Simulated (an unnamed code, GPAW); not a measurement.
# Screening of a field by 2H-NbSSe under Y2NS2 MXene, AA, part 2 of 3

Wanted: the out-of-plane polarisability of 2H-NbSSe under Y2NS2 MXene, AA.

GPAW 26.7.0 and the unnamed code; unnamed-code plane waves; layer without images along its normal, relaxation of atoms and in-plane cell, with D3(BJ) dispersion (the session's first sound run).

So far. Step 2 (Relaxing the atoms): The relaxation lowered the energy of the cell by 1.06 eV.

### Step 3. The slab's potential

The work function is the vacuum plateau of the electrostatic potential less the Fermi level; a dipole layer lets the two faces have plateaus of their own.

This step: GPAW, PAW setups; slab in vacuum (GPAW 26.7.0).

The cell differs from the one that the last finished run ended in (c 49.848 → 25.094 Å).

Contents of run.py:

```python
import json
import numpy as np
from ase import Atoms
from gpaw import GPAW, PW

slab = Atoms(
    ['Se', 'Nb', 'S', 'S', 'Y', 'N', 'Y', 'S'],
    positions=[
        [0.00000, 2.08569, 7.00000],
        [0.00000, -0.00000, 8.63638],
        [-0.00000, 2.08569, 9.96426],
        [-0.00000, 2.08569, 12.08141],
        [1.80626, 1.04285, 13.85375],
        [-0.00000, -0.00000, 14.94895],
        [-0.00000, 2.08569, 16.63232],
        [1.80626, 1.04285, 18.09443]],
    cell=[[3.61252, 0.0, 0.0], [-1.80626, 3.12854, 0.0], [0.0, 0.0, 25.0944]],
    pbc=[True, True, False])

slab.calc = GPAW(mode=PW(500), xc='PBE', kpts={'size': (9, 9, 1), 'gamma': True},
                 occupations={'name': 'fermi-dirac', 'width': 0.05}, nbands='160%',
                 convergence={'density': 1e-05}, maxiter=200,
                 poissonsolver={'dipolelayer': 'xy'},
                 symmetry={'tolerance': 1e-3}, txt='slab.txt')
result = {}
energy = slab.get_potential_energy()
fermi = slab.calc.get_fermi_level()
v = slab.calc.get_electrostatic_potential().mean((0, 1)) - fermi
n = slab.calc.get_pseudo_density().mean((0, 1))
L = slab.cell[2, 2]
z = np.arange(len(v)) * L / len(v)
low, high = slab.positions[:, 2].min(), slab.positions[:, 2].max()
below, above = np.interp([low - 4.8, high + 4.8], z, v)
slopes = [np.interp(x, z, np.gradient(v, z)) for x in (low - 4.8, high + 4.8)]
eps = np.array([[slab.calc.get_eigenvalues(k, s) for k in range(len(slab.calc.get_ibz_k_points()))]
                for s in range(slab.calc.get_number_of_spins())]) - fermi
top, bottom = eps[eps < 0].max(), eps[eps > 0].min()
dipole = slab.get_dipole_moment()[2]
print(f'energy {energy:.4f} eV, Fermi level {fermi:.4f} eV, dipole {dipole:.5f} e A')
print(f'potential 4.8 A off the faces, from the Fermi level: lower {below:.4f} eV, upper {above:.4f} eV')
print(f'slope of the potential there: lower {slopes[0]:.5f}, upper {slopes[1]:.5f} eV/A')
print(f'nearest levels on the mesh: {top:.4f} and {bottom:.4f} eV')
print('magnetic moment', round(slab.get_magnetic_moment(), 3))
result.update(energy=energy, fermi=fermi, dipole=dipole, below=below, above=above, slopes=slopes, edges=[top, bottom],
              z=z.tolist(), v=v.tolist(), n=n.tolist(), positions=slab.positions.tolist(),
              forces=slab.get_forces(apply_constraint=False).tolist(), moments=slab.get_magnetic_moments().tolist())
json.dump(result, open('result.json', 'w'))
```

Command:

```console
$ OMP_NUM_THREADS=1 OPENBLAS_NUM_THREADS=1 python run.py
```

Log:

```text
energy -53.1226 eV, Fermi level 1.4395 eV, dipole -0.09293 e A
potential 4.8 A off the faces, from the Fermi level: lower 5.1254 eV, upper 6.6155 eV
slope of the potential there: lower -0.00024, upper 0.00027 eV/A
nearest levels on the mesh: -0.2896 and 0.2972 eV
magnetic moment 0.0
```

This step gave:

```yaml
dipole_along_the_normal: -0.09293 e·Å
levels_nearest_the_fermi_level_on_the_mesh: -0.2896, 0.2972 eV from the Fermi level
upper_work_function: 6.616 eV
lower_work_function: 5.125 eV
upper_ionisation_energy: 6.905 eV
```

The electrostatic potential energy of an electron (without an applied field's), less the Fermi level, planar mean oscillates, so the rows of the table below give means over windows of 1.72 Å about each position, cut where the curve ends. Its maxima inside the range that stand out by 2 % of the span (Å: eV): 7.7: -4.71, 9.4: -8.45, 11.1: 1.47, 12.8: -3.24, 14.6: -7.33, 15.5: -1.29, 17.5: -5.08, 24.2: 6.62. Its minima: 7.0: -16.3, 8.6: -17.4, 9.9: -15.4, 12.1: -13.8, 13.8: -17.4, 14.9: -9.30, 16.6: -16.8, 18.0: -12.8.

Table of electrostatic potential energy of an electron (without an applied field's), less the Fermi level, planar mean by z; means over each step:

| z (Å) | electrostatic potential energy of an electron (without an applied field's), less the Fermi level, planar mean (eV) |
| --- | --- |
| 0.86 | 5.21 |
| 2.58 | 5.13 |
| 4.30 | 5.09 |
| 6.02 | -0.0714 |
| 7.74 | -10.6 |
| 9.46 | -12.5 |
| 11.18 | -2.93 |
| 12.90 | -8.58 |
| 14.62 | -9.44 |
| 16.34 | -9.50 |
| 18.06 | -6.00 |
| 19.78 | 6.09 |
| 21.50 | 6.61 |
| 23.22 | 6.62 |
| 24.94 | 6.53 |

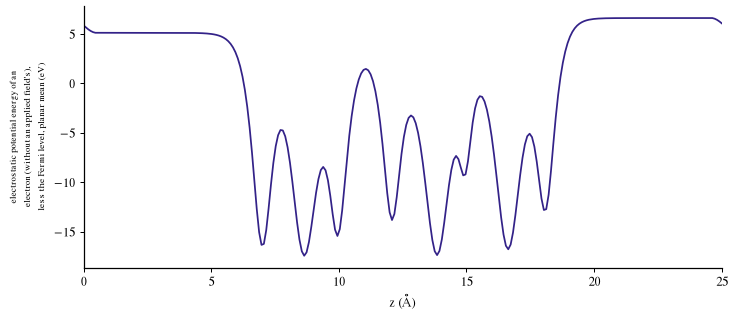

Electrostatic potential energy of an electron (without an applied field's), less the Fermi level, planar mean, plotted against z.

The pseudo valence density, planar mean oscillates, so the rows of the table below give means over windows of 2 Å about each position, cut where the curve ends. Its maxima inside the range that stand out by 2 % of the span (Å: e/Å³): 6.7: 0.315, 7.4: 0.401, 8.6: 1.07, 12.5: 0.380, 13.9: 0.823, 16.7: 0.801. Its minima: 7.1: 0.208, 7.8: 0.373, 11.0: 0.159, 13.0: 0.266, 15.8: 0.246.

Pseudo valence density, planar mean against z; means over each step:

| z (Å) | pseudo valence density, planar mean (e/Å³) |
| --- | --- |
| 2 | 3.7e-6 |
| 4 | 9.8e-4 |
| 6 | 0.137 |
| 8 | 0.588 |
| 10 | 0.376 |
| 12 | 0.292 |
| 14 | 0.572 |
| 16 | 0.488 |
| 18 | 0.357 |
| 20 | 0.0205 |
| 22 | 3.2e-5 |

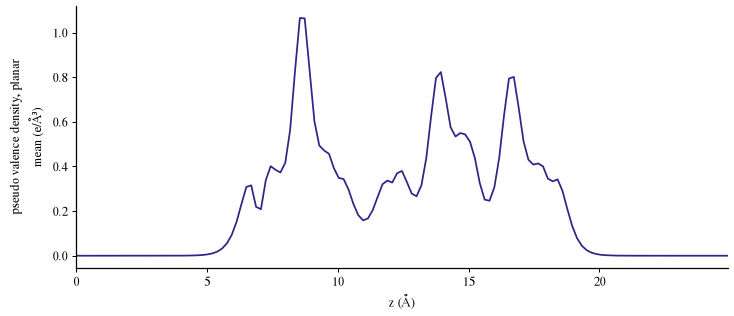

Pseudo valence density, planar mean against z.

Force by atom:

| atom | x (eV/Å) | y (eV/Å) | z (eV/Å) | size |
| --- | --- | --- | --- | --- |
| Se1 | 0.000 | 0.000 | -0.081 | 0.081 |
| Nb2 | 0.000 | 0.000 | -0.100 | 0.100 |
| S3 | 0.000 | 0.000 | -0.099 | 0.099 |
| S4 | 0.000 | 0.000 | 0.081 | 0.081 |
| Y5 | 0.000 | 0.000 | 0.032 | 0.032 |
| N6 | 0.000 | 0.000 | -0.027 | 0.027 |
| Y7 | 0.000 | 0.000 | 0.109 | 0.109 |
| S8 | 0.000 | 0.000 | 0.063 | 0.063 |

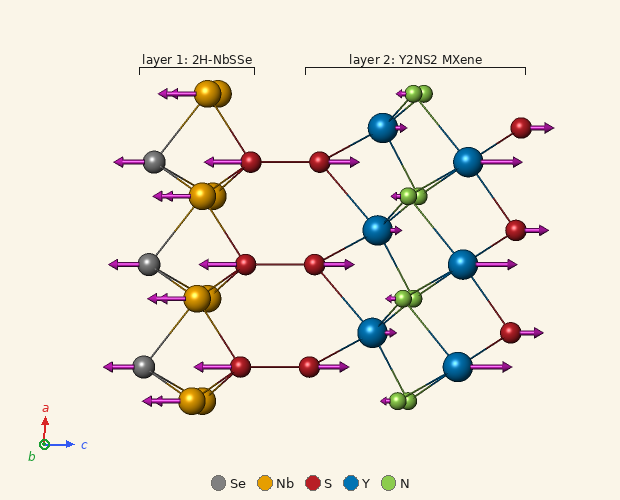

Force as arrows, the longest 0.109 eV/Å. Bonds to atoms that aren't drawn are left out. 3×1×1 cells are drawn. Some periodic images of atoms are drawn too.

The layer is gapped, so the Fermi level lies somewhere inside the gap, set by smearing and numerics, and these work functions are no property of the material; the band edges below the vacuum level are. The potential is flat to 2.7e-4 eV/Å where it is read, so the vacuum is wide enough. The geometry is the other program's minimum (found with a dispersion term); here the largest force on a free atom is 0.11 eV/Å.

### Step 4. Field on

A uniform field along the normal polarises the slab; the atoms stay fixed, so this is the electronic response alone.

run.py: that of step 3 with these lines changed.

```diff
@@ -4,2 +4,3 @@
 from gpaw import GPAW, PW
+from gpaw.external import ConstantElectricField
 
@@ -23,2 +24,3 @@
                  poissonsolver={'dipolelayer': 'xy'},
+                 external=ConstantElectricField(-0.2, [0, 0, 1]),
                  symmetry={'tolerance': 1e-3}, txt='slab.txt')
```

Log:

```text
energy -53.1567 eV, Fermi level 1.4938 eV, dipole -0.24876 e A
potential 4.8 A off the faces, from the Fermi level: lower 3.8128 eV, upper 7.7956 eV
slope of the potential there: lower -0.00028, upper 0.00019 eV/A
nearest levels on the mesh: -0.2759 and 0.2837 eV
magnetic moment 0.0
```

This step gave:

```
dipole along the normal                                         : -0.2488 e·Å
levels nearest the Fermi level on the mesh                      : -0.2759, 0.2837 eV from the Fermi level
potential below the slab, the applied field's own ramp left out : 3.813 eV from the Fermi level
potential above the slab, the applied field's own ramp left out : 7.796 eV from the Fermi level
```

The electrostatic potential energy of an electron (without an applied field's), less the Fermi level, planar mean oscillates, so the rows of the table below give means over windows of 2 Å about each position, cut where the curve ends. Its maxima inside the range that stand out by 2 % of the span (Å: eV): 7.7: -5.66, 9.4: -9.07, 11.1: 1.16, 12.8: -3.21, 14.6: -6.99, 15.5: -0.776, 17.5: -4.22, 23.8: 7.80. Its minima: 7.0: -17.4, 8.6: -18.2, 9.9: -15.9, 12.1: -13.9, 13.8: -17.2, 14.9: -8.91, 16.6: -16.1, 18.0: -11.8.

Electrostatic potential energy of an electron (without an applied field's), less the Fermi level, planar mean against z; means over each step:

| z (Å) | electrostatic potential energy of an electron (without an applied field's), less the Fermi level, planar mean (eV) |
| --- | --- |
| 0 | 4.19 |
| 2 | 3.81 |
| 4 | 3.79 |
| 6 | -1.84 |
| 8 | -12.2 |
| 10 | -8.58 |
| 12 | -5.61 |
| 14 | -10.7 |
| 16 | -7.72 |
| 18 | -4.98 |
| 20 | 7.43 |
| 22 | 7.79 |
| 24 | 7.69 |

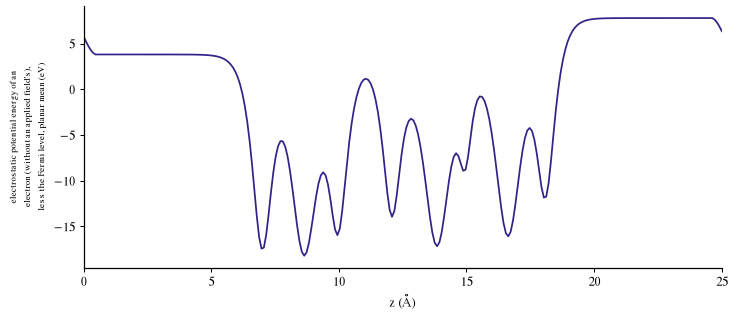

Electrostatic potential energy of an electron (without an applied field's), less the Fermi level, planar mean against z.

Force by atom:

| atom | x (eV/Å) | y (eV/Å) | z (eV/Å) | size |
| --- | --- | --- | --- | --- |
| Se1 | 0.000 | 0.000 | -0.087 | 0.087 |
| Nb2 | 0.000 | 0.000 | -0.066 | 0.066 |
| S3 | 0.000 | 0.000 | -0.161 | 0.161 |
| S4 | 0.000 | 0.000 | 0.129 | 0.129 |
| Y5 | 0.000 | 0.000 | -0.027 | 0.027 |
| N6 | 0.000 | 0.000 | 0.035 | 0.035 |
| Y7 | 0.000 | 0.000 | 0.049 | 0.049 |
| S8 | 0.000 | 0.000 | 0.100 | 0.100 |

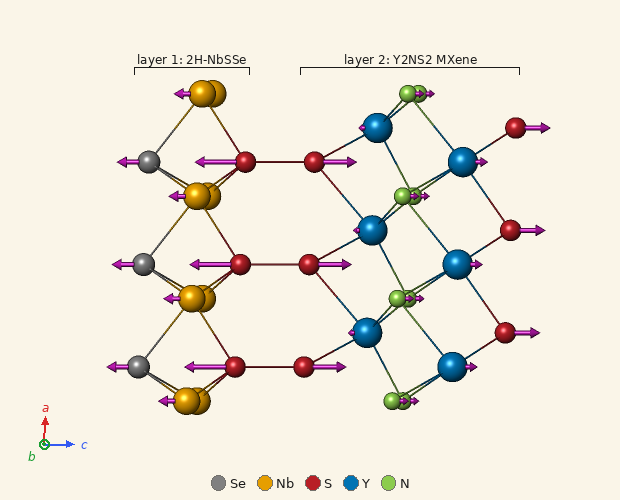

Force as arrows, the longest 0.161 eV/Å. Bonds to atoms that aren't drawn are left out. 3×1×1 cells are drawn. Some periodic images of atoms are drawn too.

The dipole is now -0.249 e Å, against -0.093 in the run without a field.

### Step 5. In a field

run.py: that of step 4 with these lines changed.

```diff
@@ -24,3 +24,3 @@
                  poissonsolver={'dipolelayer': 'xy'},
-                 external=ConstantElectricField(-0.2, [0, 0, 1]),
+                 external=ConstantElectricField(-0.1, [0, 0, 1]),
                  symmetry={'tolerance': 1e-3}, txt='slab.txt')
```

Log:

```text
energy -53.1358 eV, Fermi level 1.4666 eV, dipole -0.17099 e A
potential 4.8 A off the faces, from the Fermi level: lower 4.4684 eV, upper 7.2059 eV
slope of the potential there: lower -0.00026, upper 0.00023 eV/A
nearest levels on the mesh: -0.2831 and 0.2907 eV
magnetic moment 0.0
```

Numbers from this step:

```yaml
dipole_along_the_normal: -0.1710 e·Å
levels_nearest_the_fermi_level_on_the_mesh: -0.2831, 0.2907 eV from the Fermi level
potential_below_the_slab_the_applied_field_s_own_ramp_left_out: 4.468 eV from the Fermi level
potential_above_the_slab_the_applied_field_s_own_ramp_left_out: 7.206 eV from the Fermi level
```

The electrostatic potential energy of an electron (without an applied field's), less the Fermi level, planar mean oscillates, so the rows of the table below give means over windows of 2 Å about each position, cut where the curve ends. Its maxima inside the range that stand out by 2 % of the span (Å: eV): 7.7: -5.18, 9.4: -8.76, 11.1: 1.32, 12.8: -3.23, 14.6: -7.16, 15.5: -1.03, 17.5: -4.65, 23.8: 7.21. Its minima: 7.0: -16.9, 8.6: -17.8, 9.9: -15.7, 12.1: -13.9, 13.8: -17.3, 14.9: -9.10, 16.6: -16.4, 18.0: -12.3.

The electrostatic potential energy of an electron (without an applied field's), less the Fermi level, planar mean by z; means over each step:

| z (Å) | electrostatic potential energy of an electron (without an applied field's), less the Fermi level, planar mean (eV) |
| --- | --- |
| 0 | 4.73 |
| 2 | 4.47 |
| 4 | 4.45 |
| 6 | -1.23 |
| 8 | -11.8 |
| 10 | -8.33 |
| 12 | -5.55 |
| 14 | -10.8 |
| 16 | -8.01 |
| 18 | -5.46 |
| 20 | 6.85 |
| 22 | 7.20 |
| 24 | 7.13 |

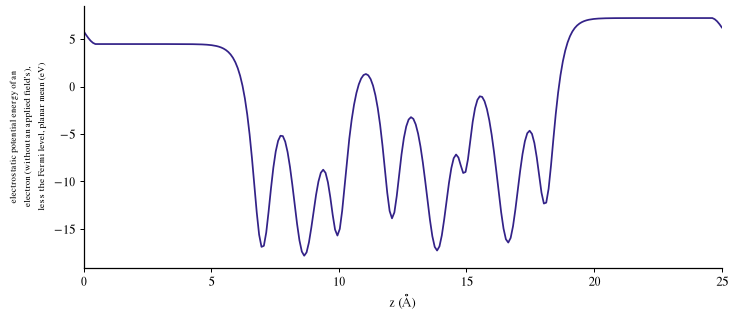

Electrostatic potential energy of an electron (without an applied field's), less the Fermi level, planar mean, plotted against z.

Force by atom:

| atom | x (eV/Å) | y (eV/Å) | z (eV/Å) | size |
| --- | --- | --- | --- | --- |
| Se1 | 0.000 | 0.000 | -0.083 | 0.083 |
| Nb2 | 0.000 | 0.000 | -0.083 | 0.083 |
| S3 | 0.000 | 0.000 | -0.128 | 0.128 |
| S4 | 0.000 | 0.000 | 0.104 | 0.104 |
| Y5 | 0.000 | 0.000 | 0.003 | 0.003 |
| N6 | 0.000 | 0.000 | 0.003 | 0.003 |
| Y7 | 0.000 | 0.000 | 0.079 | 0.079 |
| S8 | 0.000 | 0.000 | 0.082 | 0.082 |

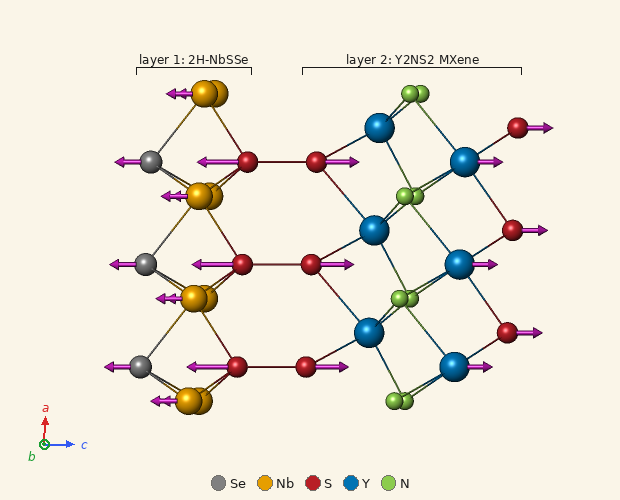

Force as arrows, the longest 0.128 eV/Å. Bonds to atoms that aren't drawn are left out. 3×1×1 cells are drawn. Some periodic images of atoms are drawn too.

The dipole is now -0.171 e Å, against -0.093 in the run without a field.

### Step 6. In a field

run.py: that of step 5 with these lines changed.

```diff
@@ -24,3 +24,3 @@
                  poissonsolver={'dipolelayer': 'xy'},
-                 external=ConstantElectricField(-0.1, [0, 0, 1]),
+                 external=ConstantElectricField(-0.05, [0, 0, 1]),
                  symmetry={'tolerance': 1e-3}, txt='slab.txt')
```

Log:

```text
energy -53.1282 eV, Fermi level 1.4530 eV, dipole -0.13206 e A
potential 4.8 A off the faces, from the Fermi level: lower 4.7967 eV, upper 6.9109 eV
slope of the potential there: lower -0.00025, upper 0.00025 eV/A
nearest levels on the mesh: -0.2864 and 0.2940 eV
magnetic moment 0.0
```

### Step 7. In a field

run.py: that of step 6 with these lines changed.

```diff
@@ -24,3 +24,3 @@
                  poissonsolver={'dipolelayer': 'xy'},
-                 external=ConstantElectricField(-0.05, [0, 0, 1]),
+                 external=ConstantElectricField(0.05, [0, 0, 1]),
                  symmetry={'tolerance': 1e-3}, txt='slab.txt')
```

Log:

```text
energy -53.1189 eV, Fermi level 1.4258 eV, dipole -0.05417 e A
potential 4.8 A off the faces, from the Fermi level: lower 5.4540 eV, upper 6.3210 eV
slope of the potential there: lower -0.00024, upper 0.00029 eV/A
nearest levels on the mesh: -0.2928 and 0.3004 eV
magnetic moment 0.0
```

### Step 8. In a field

run.py: that of step 7 with these lines changed.

```diff
@@ -24,3 +24,3 @@
                  poissonsolver={'dipolelayer': 'xy'},
-                 external=ConstantElectricField(0.05, [0, 0, 1]),
+                 external=ConstantElectricField(0.1, [0, 0, 1]),
                  symmetry={'tolerance': 1e-3}, txt='slab.txt')
```

Log:

```text
energy -53.1172 eV, Fermi level 1.4125 eV, dipole -0.01515 e A
potential 4.8 A off the faces, from the Fermi level: lower 5.7833 eV, upper 6.0255 eV
slope of the potential there: lower -0.00024, upper 0.00031 eV/A
nearest levels on the mesh: -0.2955 and 0.3034 eV
magnetic moment 0.0
```

The electrostatic potential energy of an electron (without an applied field's), less the Fermi level, planar mean oscillates, so the rows of the table below give means over windows of 1.72 Å about each position, cut where the curve ends. Its maxima inside the range that stand out by 2 % of the span (Å: eV): 7.7: -4.23, 9.4: -8.13, 11.1: 1.63, 12.8: -3.25, 14.6: -7.50, 15.5: -1.54, 17.5: -5.52. Its minima: 7.0: -15.8, 8.6: -17.0, 9.9: -15.2, 12.1: -13.8, 13.8: -17.5, 14.9: -9.50, 16.6: -17.1, 18.0: -13.3.

Electrostatic potential energy of an electron (without an applied field's), less the Fermi level, planar mean against z; means over each step:

| z (Å) | electrostatic potential energy of an electron (without an applied field's), less the Fermi level, planar mean (eV) |
| --- | --- |
| 0.86 | 5.80 |
| 2.58 | 5.78 |
| 4.30 | 5.74 |
| 6.02 | 0.543 |
| 7.74 | -10.1 |
| 9.46 | -12.1 |
| 11.18 | -2.79 |
| 12.90 | -8.60 |
| 14.62 | -9.61 |
| 16.34 | -9.83 |
| 18.06 | -6.49 |
| 19.78 | 5.51 |
| 21.50 | 6.02 |
| 23.22 | 6.03 |
| 24.94 | 6.01 |

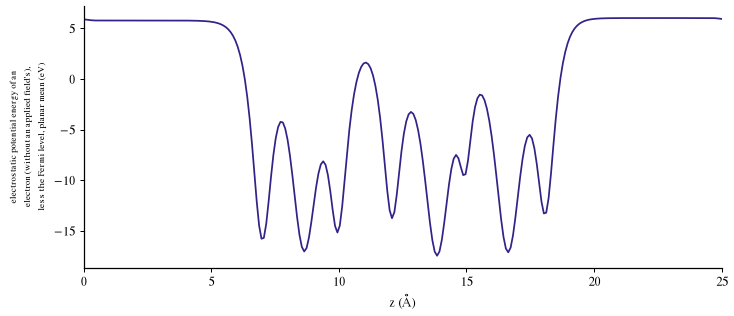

Electrostatic potential energy of an electron (without an applied field's), less the Fermi level, planar mean, plotted against z.

The dipole is now -0.0151 e Å, against -0.093 in the run without a field.

### Step 9. Field on

run.py: that of step 8 with these lines changed.

```diff
@@ -24,3 +24,3 @@
                  poissonsolver={'dipolelayer': 'xy'},
-                 external=ConstantElectricField(0.1, [0, 0, 1]),
+                 external=ConstantElectricField(0.2, [0, 0, 1]),
                  symmetry={'tolerance': 1e-3}, txt='slab.txt')
```

Log:

```text
energy -53.1196 eV, Fermi level 1.3861 eV, dipole 0.06296 e A
potential 4.8 A off the faces, from the Fermi level: lower 6.4424 eV, upper 5.4339 eV
slope of the potential there: lower -0.00024, upper 0.00035 eV/A
nearest levels on the mesh: -0.3006 and 0.3089 eV
magnetic moment 0.0
```

The dipole is now 0.0630 e Å, against -0.093 in the run without a field.

(Continued in part 3 of 3.)

[Logs are printed without paths, hosts, clocks, repeated set-up lines and the standing remarks that a program may print on its own settings, such as how far it seeks lower states.]

[Hosts, paths, dates, database ids (printed as entryN), source tags and the programs' standing remarks are cut or masked in the printed files.]
